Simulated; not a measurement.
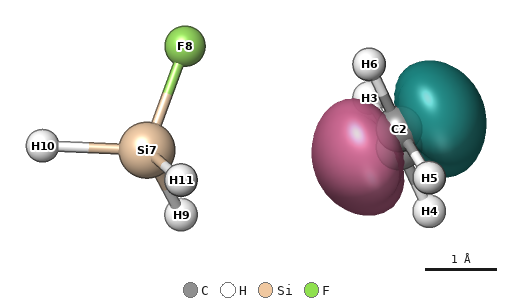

*C2H4···FH3Si. The HOMO at ±0.2 Å⁻³ᐟ² (teal and pink are the two phases), seen from one side.*

Geometry: PBE0-D4/def2-TZVP.

Computed with RKS PBE0-D4/def2-TZVPPD.

```json
{"atom": "C", "x (Å)": "-0.2237", "y (Å)": "-0.8587", "z (Å)": "-1.5152"}
{"atom": "C", "x (Å)": "-0.1993", "y (Å)": "0.4540", "z (Å)": "-1.6849"}
{"atom": "H", "x (Å)": "-1.0126", "y (Å)": "-1.3409", "z (Å)": "-0.9480"}
{"atom": "H", "x (Å)": "0.5408", "y (Å)": "-1.5025", "z (Å)": "-1.9374"}
{"atom": "H", "x (Å)": "0.5864", "y (Å)": "0.9409", "z (Å)": "-2.2530"}
{"atom": "H", "x (Å)": "-0.9675", "y (Å)": "1.0930", "z (Å)": "-1.2628"}
{"atom": "Si", "x (Å)": "0.2966", "y (Å)": "0.2426", "z (Å)": "1.9221"}
{"atom": "F", "x (Å)": "-1.2549", "y (Å)": "0.2091", "z (Å)": "1.5227"}
{"atom": "H", "x (Å)": "0.9192", "y (Å)": "-1.0442", "z (Å)": "1.5369"}
{"atom": "H", "x (Å)": "0.3685", "y (Å)": "0.4296", "z (Å)": "3.3922"}
{"atom": "H", "x (Å)": "0.9464", "y (Å)": "1.3771", "z (Å)": "1.2274"}
```

### Describe this orbital and give its energy.

It lies mainly on C1 (about 40 %) and C2 (about 40 %); π-bonding across C1–C2. Its energy is −7.96 eV.

Cost: the PBE0-D4/def2-TZVPPD run behind this (11 atoms in its input) took 2.3 s of wall time on 4 threads of Intel Xeon 6975P-C. Command: `dft run in.yaml --threads 4 --pin off --events-out ev --progress --plain --max-ram 9574MiB`. The host was shared, so the time is rough. The program was a development build.
